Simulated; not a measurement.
# Y2SiF2: what a guessed cell relaxes into

Aim: relax a trial structure of Y2SiF2 and see where it ends.

Program: an electronic-structure code. Level of theory: DFT PBE, scalar-relativistic, plane waves, PAW. These are calculated values, not measurements.

### Step 1. The starting structure

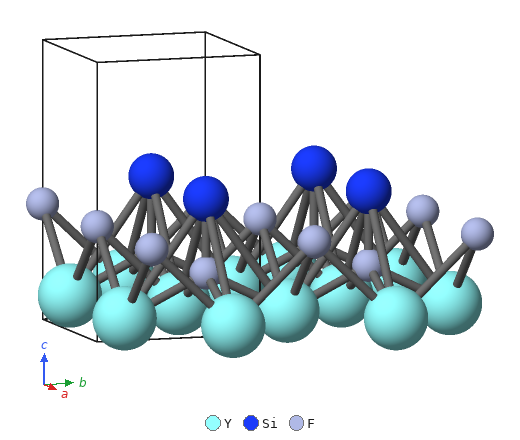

The starting structure, seen slightly off an axis (yttrium light teal, silicon blue, fluorine light blue). 2×2×1 cells are drawn. Atoms on the faces are drawn again on the opposite ones.

Structure file:

```
CELL_PARAMETERS angstrom
3.80968 0.00000 0.00000
0.00000 3.80968 0.00000
0.00000 0.00000 6.26430
ATOMIC_POSITIONS crystal
Y 0.50000 0.00000 0.12543
Y 0.00000 0.50000 0.12543
Si 0.50000 0.50000 0.53880
F 0.00000 0.00000 0.41271
F 0.50000 0.50000 0.27390
```

A structure generator made this guess: random cell by space group and Wyckoff sites (P4mm, No. 99). The dimensions are guesses.

### Step 2. A first look at the guess

input.yaml

```yaml
crystal:
  lattice:
    - [3.80967869, 0.0, 0.0]
    - [0.0, 3.80967869, 0.0]
    - [0.0, 0.0, 6.26429878]
  atoms:
    - { symbol: "Y", position: [0.5, 0.0, 0.12542746] }
    - { symbol: "Y", position: [0.0, 0.5, 0.12542746] }
    - { symbol: Si, position: [0.5, 0.5, 0.53880149] }
    - { symbol: F, position: [0.0, 0.0, 0.41271071] }
    - { symbol: F, position: [0.5, 0.5, 0.27390133] }
basis:
  ecutwfc: 420
kpoints:
  mp_grid: { grid: [4, 4, 4] }
hamiltonian:
  xc: pbe
scf:
  occupations: { method: gaussian, width: 0.1 }
  lower_state_search: "off"
output:
  forces: true
  stress: true
  eigenvalues: true
```

Started as:

```
$ dft run input.yaml --threads 1 --pin off --max-ram 2560MiB --backend cpu --events-out ev --progress --plain --runs-dir out
```

What it wrote, shortened:

```text
Warning: RAYON_NUM_THREADS=1 ignored (pool sized by the plan → 1); use --threads N
[...]
Pseudopotentials: kind: paw
Pseudopotential: Y, paw, valence charge 11, recommended cutoff 420 eV (normal), Y.paw
Pseudopotential: Si, paw, valence charge 4, recommended cutoff 420 eV (normal), Si.paw
Pseudopotential: F, paw, valence charge 7, recommended cutoff 420 eV (normal), F.paw
Functional definition: PBE
[...]
Crystal: 5 atoms, lattice volume = 90.918 Å³
Basis set: ecut = 420 eV, 1789 PW (Γ), exchange–correlation on 54×54×90 points (8 copies of the dense FFT grid, shifted against one another)
Bands: 25, of which v1, the nominal top of the filled ones, is band 20 counted from 1 (19 counted from 0)
Symmetry: 8 space group operations
[...]
SCF converged after 8 iterations
Free energy (F): -9942.781380 eV
[...]
E sigma→0 (E₀):  -9942.773001 eV
Entropy (-TS):   -0.016758 eV (-3.352 meV/atom)
Fermi energy:    9.835418 eV
[...]
--- Forces (eV/Å), atoms counted from 1 ---
  atom   1  Y      0.00000000     0.00000000    -2.57028899
  atom   2  Y     -0.00000000     0.00000000    -2.57028899
  atom   3  Si     0.00000000     0.00000000     7.21411885
  atom   4  F     -0.00000000     0.00000000    -1.36386796
  atom   5  F      0.00000000     0.00000000    -0.70964121
[...]
--- Stress (GPa, compression-positive) ---
       36.838623       0.000000       0.000000
        0.000000      36.838623       0.000000
       -0.000000       0.000000      21.810692
  P = ⅓ Tr σ = 31.8293 GPa (318.293 kbar)
--- Band table (eV; the first three rows and the last of 18) ---
[... band rows left out ...]
[...]
```

Run time: 6.9 s. Hardware: 1 thread of Arm Neoverse N1, shared host; peak memory 0.31 GiB.

Read-out: pressure 31.8 GPa, largest force 7.21 eV/Å, gap on this mesh none (metal). A cheap, loose relaxation comes first.

### Step 3. Spin check on a coarse mesh

Changes to input.yaml since step 2:

```diff
@@ -9,4 +9,4 @@
     - { symbol: Si, position: [0.5, 0.5, 0.53880149] }
-    - { symbol: F, position: [0.0, 0.0, 0.41271071] }
-    - { symbol: F, position: [0.5, 0.5, 0.27390133] }
+    - { symbol: F, position: [0.0, 0.0, 0.41271071], spin: 1.0 }
+    - { symbol: F, position: [0.5, 0.5, 0.27390133], spin: 1.0 }
 basis:
@@ -24 +24,4 @@
   eigenvalues: true
+  populations: true
+magnetization:
+  spin_polarized: true
```

Started as:

```
$ dft run input.yaml --threads 1 --pin off --max-ram 2560MiB --backend cpu --events-out ev --progress --plain --runs-dir out
```

What it wrote, shortened:

```text
[...]
SCF converged after 19 iterations
Magnetization: 0.0001 μB (20.0000 up, 20.0000 down)
Absolute magnetization: 0.0001 μB (∫|ρ↑−ρ↓|, with the PAW one-centre terms)
Spin contamination: 0.0000 ħ² per cell (⟨S²⟩ above its minimum at these occupations)
[...]
        0.000000      36.838693       0.000000
       -0.000000       0.000000      21.810837
  P = ⅓ Tr σ = 31.8294 GPa (318.294 kbar)
--- Band table (eV; the first three rows and the last of 36) ---
[... band rows left out ...]
[...]
--- Löwdin populations: 5 sites ---
  site symbol       q [e]    m [muB]
     0      Y     10.7544     0.0000
     1      Y     10.7544     0.0000
     2     Si      3.6421     0.0000
     3      F      7.4457     0.0000
     4      F      7.2049     0.0000
  spilling = 0.004963 (of n_electrons = 40.000000)
```

Run time: 34 s. Hardware: 1 thread of Arm Neoverse N1, shared host; peak memory 0.34 GiB.

Per atom:

```csv
atom,Löwdin electrons
Y1,10.75
Y2,10.75
Si3,3.64
F4,7.45
F5,7.21
```

The Löwdin counts miss 0.20 of the 40 electrons, which the atomic orbitals do not span, so they are no charges.

The same cell is solved with trial moments on F. The largest site moment that stays is 0.00 μB and the cell's total 0.00 μB. The workflow keeps spin only above 0.25 μB on a site, so the next run goes without spin.

(Continued in part 2 of 3.)
